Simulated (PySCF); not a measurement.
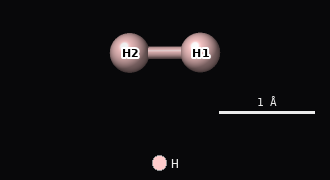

Fig. 1: The structure (ball-and-stick view, seen on its broad side; atoms are numbered from 1 in the order of the input).

## H₂: a changed input and its effect

System: H₂.
Method of run 1: RKS PBE0-D4/def2-TZVPP, density fitting (PySCF 2.14.0).

The geometry comes from this level: PBE0-D4/def2-TZVP. Text and figures count atoms from 1; the logs count them from 0 in places.

Input file, run 1:
```python
import json, numpy as np
from pyscf import gto, scf, dft, mp, cc
EV, BOHR = 27.211386245988, 0.529177210903
mol = gto.M(atom="""
H 1.960986 -0.080464 0.475545
H 2.004067 -0.692172 0.900437
""", basis="def2-tzvpp", charge=0, spin=0, max_memory=7225, verbose=0)
def mean_field(mol, dm=None):
    mf = dft.RKS(mol, xc="pbe0").density_fit()
    mf.conv_tol = 1e-9; mf.grids.level = 4
    mf.kernel(dm0=dm)
    if not mf.converged: mf = mf.newton().run(mf.mo_coeff, mf.mo_occ)
    assert mf.converged
    return mf
def d4(mol):
    from pyscf.dispersion.dftd4 import DFTD4Dispersion
    real = gto.M(atom=[(mol.atom_pure_symbol(i), mol.atom_coord(i)) for i in range(2)], unit='B', charge=mol.charge, spin=None, basis='def2-svp', verbose=0)
    r = DFTD4Dispersion(real, xc="pbe0", atm=True).get_dispersion(grad=True); return r["energy"], r["gradient"]
def energy_and_gradient(mol, dm=None):
    mf = mean_field(mol, dm); e, g = d4(mol)
    return mf, (mf.e_tot + e) * EV, (mf.nuc_grad_method().kernel()[:2] + g) * EV / BOHR
out = {}
mf = mean_field(mol); e = d4(mol)[0]
out.update(energy=(mf.e_tot + e) * EV, converged=True, dispersion=e * EV)
out['s2'] = mf.spin_square()[0]; out['nelec'] = mol.nelec
print(f"Total energy {out['energy']:.6f} eV, <S^2> {out['s2']:.4f}")
json.dump(out, open("out.json", "w"), default=float)
```

Launched with:
```bash
OMP_NUM_THREADS=4 python run.py
```

Hardware: 4 threads of Arm Neoverse V1, 23 GiB of memory available, shared host.

Output (run 1):
```
Total energy -31.798204 eV, <S^2> 0.0000
```

For run 2 the input was changed thus:
```diff
-    mf = dft.RKS(mol, xc="pbe0").density_fit()
+    mf = dft.RKS(mol, xc="pbe").density_fit()
-    r = DFTD4Dispersion(real, xc="pbe0", atm=True).get_dispersion(grad=True); return r["energy"], r["gradient"]
+    r = DFTD4Dispersion(real, xc="pbe", atm=True).get_dispersion(grad=True); return r["energy"], r["gradient"]
```

How does run 2 compare with run 1?

The total energies belong to different models, so their difference says nothing on which is more stable or more accurate. The functional changes from PBE0 to PBE.

Output (run 2):
```
Total energy -31.737596 eV, <S^2> 0.0000
```

The two runs side by side:

```tsv
quantity	run 1	run 2
outcome	converged	converged
total energy (hartree)	−1.168562	−1.166335
basis functions	28	28
wall time (shared host)	1 s	0.9 s
```
